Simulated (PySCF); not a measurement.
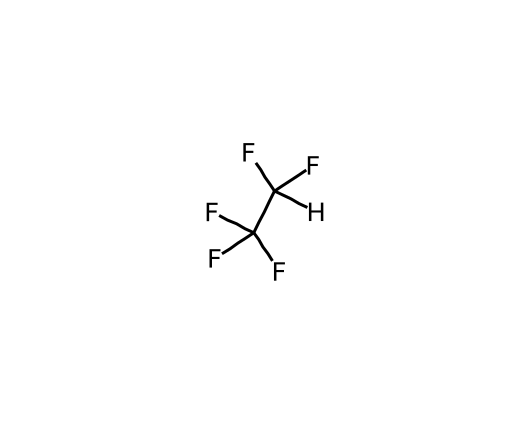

Source: calculation with PySCF.

Question: Write the SMILES.

Answer: FC(F)C(F)(F)F

Question: Give the formula, hydrogens included.

Answer: C2HF5.

The PBE0-D3(BJ)/def2-SVP geometry optimisation behind this (8 atoms in its input) needed 18 s of wall time on one thread (processor not recorded).
